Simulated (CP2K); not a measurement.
# B3LYP/6-31G(d) (spherical functions) run of BNH3F3 (SMILES [NH3+][B-](F)(F)F)

What is the energy change on altering one bond length of BNH3F3 at B3LYP/6-31G* (spherical functions)? 

Program for the calculation: CP2K 2026.2.

2 further runs of the same task are left out: 2 set aside as unsound or not needed.

## Step 1: Starting point

BNH3F3: 8 atoms, total charge 0, spin state singlet. As SMILES, `[NH3+][B-](F)(F)F`. The shape is that of a PBE0-D4/def2-TZVP optimisation.

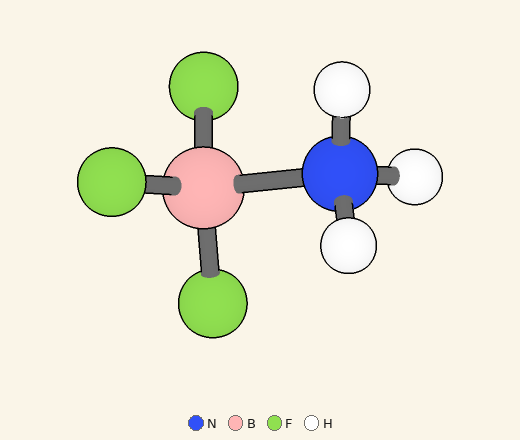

The structure, seen from a chosen angle (nitrogen blue, boron pink, fluorine green, hydrogen white).

## Step 2: The energy at B3LYP/6-31G(d) (spherical functions)

File qs.inp:

```
&GLOBAL
 PROJECT qs
 RUN_TYPE ENERGY
 PRINT_LEVEL MEDIUM
&END GLOBAL

&FORCE_EVAL
 METHOD Quickstep
 &DFT
  BASIS_SET_FILE_NAME ./6_31gs.basis
  POTENTIAL_FILE_NAME POTENTIAL
  &QS
   METHOD GAPW
   EPS_DEFAULT 1.0E-10
  &END QS
  # real-space grids
  &MGRID
   CUTOFF 280
   REL_CUTOFF 50
   NGRIDS 4
  &END MGRID
  &POISSON
   PERIODIC NONE
   POISSON_SOLVER MULTIPOLE
  &END POISSON
  &SCF
   SCF_GUESS ATOMIC
   EPS_SCF 1.0E-07
   MAX_SCF 80
   ADDED_MOS 10
   &DIAGONALIZATION
    ALGORITHM STANDARD
   &END DIAGONALIZATION
   &MIXING
    METHOD DIRECT_P_MIXING
    ALPHA 0.4
   &END MIXING
  &END SCF
  &XC
   &XC_FUNCTIONAL
    &HYB_GGA_XC_B3LYP
    &END HYB_GGA_XC_B3LYP
   &END XC_FUNCTIONAL
   &HF
    FRACTION 0.2
    &SCREENING
     EPS_SCHWARZ 1.0E-10
    &END SCREENING
    &MEMORY
     MAX_MEMORY 1050
    &END MEMORY
   &END HF
  &END XC
  # extra output
  &PRINT
   &MOMENTS
    PERIODIC F
    REFERENCE COM
    MAX_MOMENT 1
   &END MOMENTS
   &MO ON
    ENERGIES T
    OCCUPATION_NUMBERS T
    NDIGITS 6
    &EACH
     QS_SCF 0
    &END EACH
    ADD_LAST NUMERIC
   &END MO
   &LOWDIN ON
   &END LOWDIN
   &HIRSHFELD OFF
   &END HIRSHFELD
  &END PRINT
 &END DFT
 &SUBSYS
  # vacuum box
  &CELL
   ABC 9.8 9.3 10.2
   PERIODIC NONE
  &END CELL
  &COORD
   N     -0.501800    -0.052400     0.645700
   B      0.531500     0.038700    -0.668100
   F      1.521100    -0.860400    -0.378100
   F     -0.251400    -0.312100    -1.733900
   F      0.943600     1.343300    -0.679400
   H     -1.280300     0.587300     0.522000
   H     -0.006300     0.194600     1.496700
   H     -0.864300    -0.996100     0.739300
  &END COORD
  &TOPOLOGY
   &CENTER_COORDINATES
   &END CENTER_COORDINATES
  &END TOPOLOGY
  &KIND N
   BASIS_SET 6-31Gs
   POTENTIAL ALL
   LEBEDEV_GRID 194
   RADIAL_GRID 100
  &END KIND
  &KIND B
   BASIS_SET 6-31Gs
   POTENTIAL ALL
   LEBEDEV_GRID 194
   RADIAL_GRID 100
  &END KIND
  &KIND F
   BASIS_SET 6-31Gs
   POTENTIAL ALL
   LEBEDEV_GRID 194
   RADIAL_GRID 100
  &END KIND
  &KIND H
   BASIS_SET 6-31Gs
   POTENTIAL ALL
   LEBEDEV_GRID 194
   RADIAL_GRID 100
  &END KIND
 &END SUBSYS
&END FORCE_EVAL
```

Command:

```console
$ OMP_NUM_THREADS=1 cp2k.psmp -i qs.inp > qs.out 2>&1
```

What it wrote:

```text
CP2K| version string:                                       CP2K version 2026.2
[...]
 GLOBAL| Method name                                                        CP2K
[...]
 GLOBAL| Run type                                                         ENERGY
[...]
 DFT| Spin restricted Kohn-Sham (RKS) calculation                            RKS
 DFT| Multiplicity                                                             1
[...]
 DFT| Charge                                                                   0
[...]
 FUNCTIONAL| HYB_GGA_XC_B3LYP:
[...]
 QS| Method:                                                                GAPW
[...]
 QS| Density cutoff [a.u.]:                                                140.0
[...]
 QS| Relative density cutoff [a.u.]:                                        25.0
[...]
                             - Atoms:                                          8
[...]
                             - Spherical basis functions:                     76
[...]
 Number of electrons:                                                         42
[...]
     1 P_Mix/Diag. 0.40E+00    3.7     0.88860177      -381.6616722814 -3.82E+02
[...]
    14 DIIS/Diag.  0.10E-06    1.2     0.00000003      -381.1321987320 -3.98E-13
  *** SCF run converged in    14 steps ***
[...]
  Overlap energy of the core charge distribution:               0.00000591850808
  Self energy of the core charge distribution:               -381.97350548299426
  Core Hamiltonian energy:                                    -25.74347381825367
  Hartree energy:                                              84.19120704440780
  Exchange-correlation energy:                                -12.72005850272067
  Hartree-Fock Exchange energy:                                -8.39699873980509
[...]
                     Mulliken Population Analysis
 #  Atom  Element  Kind  Atomic population                           Net charge
       1     N        1          7.856602                             -0.856602
       2     B        2          4.244367                              0.755633
       3     F        3          9.344940                             -0.344940
       4     F        3          9.345127                             -0.345127
       5     F        3          9.344744                             -0.344744
       6     H        4          0.621366                              0.378634
       7     H        4          0.621163                              0.378837
       8     H        4          0.621691                              0.378309
 # Total charge                             42.000000                  0.000000
[...]
  Dipole moment [Debye]
    X= -0.3783618E+01 Y= -0.3354060E+00 Z=  0.4806943E+01  Total=      6.1265788
 ENERGY| Total FORCE_EVAL ( QS ) energy [hartree]           -381.132198731966469
[...]
```

It took 20 s on 1 thread of Arm Neoverse V1, shared host; peak memory 0.56 GiB.

## Step 3: The distorted shape at the same level

File molecule.xyz:

```xyz
8

N     -0.898177    -0.249988    -0.035060
B      0.135123    -0.158888    -1.348860
F      1.124723    -1.057988    -1.058860
F     -0.647777    -0.509688    -2.414660
F      0.547223     1.145712    -1.360160
H     -1.676677     0.389712    -0.158760
H     -0.006300     0.194600     1.496700
H     -1.260677    -1.193688     0.058540
```

File gas.inp:

```
&GLOBAL
   PROJECT_NAME gas
   RUN_TYPE ENERGY
   PRINT_LEVEL MEDIUM
&END GLOBAL
&FORCE_EVAL
   METHOD Quickstep
   &DFT
      BASIS_SET_FILE_NAME ./6_31gs.basis
      POTENTIAL_FILE_NAME POTENTIAL
      &QS
         METHOD GAPW
         EPS_DEFAULT 1.0E-10
      &END QS
      &MGRID
         CUTOFF 280
         REL_CUTOFF 50
         NGRIDS 4
      &END MGRID
      ! no periodic images
      &POISSON
         PERIODIC NONE
         POISSON_SOLVER MULTIPOLE
      &END POISSON
      ! self-consistent field
      &SCF
         SCF_GUESS ATOMIC
         EPS_SCF 1.0E-07
         MAX_SCF 100
         ADDED_MOS 5
         &DIAGONALIZATION
            ALGORITHM STANDARD
         &END DIAGONALIZATION
         &MIXING
            METHOD DIRECT_P_MIXING
            ALPHA 0.4
         &END MIXING
      &END SCF
      ! exchange and correlation
      &XC
         &XC_FUNCTIONAL
            &HYB_GGA_XC_B3LYP
            &END HYB_GGA_XC_B3LYP
         &END XC_FUNCTIONAL
         ! exact exchange
         &HF
            FRACTION 0.2
            &SCREENING
               EPS_SCHWARZ 1.0E-10
            &END SCREENING
            &MEMORY
               MAX_MEMORY 1050
            &END MEMORY
         &END HF
      &END XC
      &PRINT
         &MOMENTS
            PERIODIC F
            REFERENCE COM
            MAX_MOMENT 1
         &END MOMENTS
         &MO ON
            ENERGIES T
            OCCUPATION_NUMBERS T
            NDIGITS 6
            &EACH
               QS_SCF 0
            &END EACH
            ADD_LAST NUMERIC
         &END MO
         &LOWDIN ON
         &END LOWDIN
         &HIRSHFELD OFF
         &END HIRSHFELD
      &END PRINT
   &END DFT
   ! structure
   &SUBSYS
      &CELL
         ABC 9.8 9.3 10.9
         PERIODIC NONE
      &END CELL
      &TOPOLOGY
         COORD_FILE_NAME molecule.xyz
         COORD_FILE_FORMAT XYZ
         &CENTER_COORDINATES
         &END CENTER_COORDINATES
      &END TOPOLOGY
      &KIND N
         BASIS_SET 6-31Gs
         POTENTIAL ALL
         LEBEDEV_GRID 194
         RADIAL_GRID 100
      &END KIND
      &KIND B
         BASIS_SET 6-31Gs
         POTENTIAL ALL
         LEBEDEV_GRID 194
         RADIAL_GRID 100
      &END KIND
      &KIND F
         BASIS_SET 6-31Gs
         POTENTIAL ALL
         LEBEDEV_GRID 194
         RADIAL_GRID 100
      &END KIND
      &KIND H
         BASIS_SET 6-31Gs
         POTENTIAL ALL
         LEBEDEV_GRID 194
         RADIAL_GRID 100
      &END KIND
   &END SUBSYS
&END FORCE_EVAL
```

Command:

```console
$ OMP_NUM_THREADS=1 cp2k.psmp -i gas.inp > gas.out 2>&1
```

What it wrote:

```text
CP2K| version string:                                       CP2K version 2026.2
[...]
 GLOBAL| Method name                                                        CP2K
[...]
 GLOBAL| Run type                                                         ENERGY
[...]
 DFT| Spin restricted Kohn-Sham (RKS) calculation                            RKS
 DFT| Multiplicity                                                             1
[...]
 DFT| Charge                                                                   0
[...]
 FUNCTIONAL| HYB_GGA_XC_B3LYP:
[...]
 QS| Method:                                                                GAPW
[...]
 QS| Density cutoff [a.u.]:                                                140.0
[...]
 QS| Relative density cutoff [a.u.]:                                        25.0
[...]
                             - Atoms:                                          8
[...]
                             - Spherical basis functions:                     76
[...]
 Number of electrons:                                                         42
[...]
     1 P_Mix/Diag. 0.40E+00    3.8     0.88624122      -381.3934901879 -3.81E+02
[...]
    16 DIIS/Diag.  0.97E-07    1.3     0.00000001      -380.9947993304 -1.14E-13
  *** SCF run converged in    16 steps ***
[...]
  Overlap energy of the core charge distribution:               0.00000574138696
  Self energy of the core charge distribution:               -381.97350548299426
  Core Hamiltonian energy:                                    -26.17119941988224
  Hartree energy:                                              84.61189814222176
  Exchange-correlation energy:                                -12.58485196185175
  Hartree-Fock Exchange energy:                                -8.35159222571072
[...]
                     Mulliken Population Analysis
 #  Atom  Element  Kind  Atomic population                           Net charge
       1     N        1          7.709179                             -0.709179
       2     B        2          4.247922                              0.752078
       3     F        3          9.345432                             -0.345432
       4     F        3          9.329451                             -0.329451
       5     F        3          9.345208                             -0.345208
       6     H        4          0.628249                              0.371751
       7     H        4          0.766003                              0.233997
       8     H        4          0.628556                              0.371444
 # Total charge                             42.000000                 -0.000000
[...]
  Dipole moment [Debye]
    X= -0.3544201E+01 Y= -0.2423727E+00 Z=  0.5025749E+01  Total=      6.1545317
 ENERGY| Total FORCE_EVAL ( QS ) energy [hartree]           -380.994799330376566
[...]
```

It took 24 s on 1 thread of Arm Neoverse V1, shared host; peak memory 0.6 GiB.

## Step 4: What came out

At B3LYP/6-31G* (spherical functions):

```
                                                         quantity          value
                                        first shape: total energy  -381.13220 Eh
                                       first shape: dipole moment         6.13 D
                                         first shape: HOMO energy       -9.06 eV
                                         first shape: LUMO energy        0.68 eV
                                       first shape: HOMO–LUMO gap        9.74 eV
                                    distorted shape: total energy  -380.99480 Eh
                                   distorted shape: dipole moment         6.15 D
                                     distorted shape: HOMO energy       -9.01 eV
                                     distorted shape: LUMO energy       -4.66 eV
                                   distorted shape: HOMO–LUMO gap        4.35 eV
energy change with the N1–H7 bond stretched from 1.015 to 1.827 Å       3.739 eV
```

What this shows: With the N1–H7 bond stretched from 1.015 to 1.827 Å the energy rises by 3.74 eV (86 kcal/mol). The first shape isn't relaxed at this level, so the change isn't measured from a minimum.
